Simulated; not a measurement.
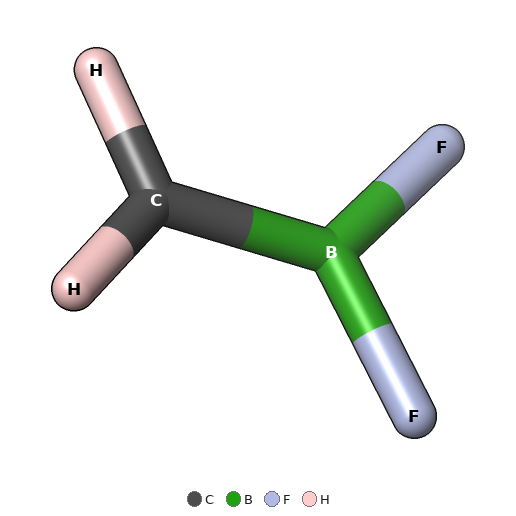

State: charge −1, singlet. Computed geometry: PBE0-D4/def2-TZVPD optimisation. No frequency run is at hand to confirm it as a minimum. Method: RHF-CCSD(T), frozen core/def2-TZVPPD.

What does the calculation give?

The species is CH₂BF₂⁻.
- T1 diagnostic: 0.013

Cost: a run of the CCSD(T)/def2-TZVPPD calculation behind this (6 atoms in its input) took 61 s on 2 threads of Arm Neoverse V2. The host was shared, so the time is rough. The program was a development build.
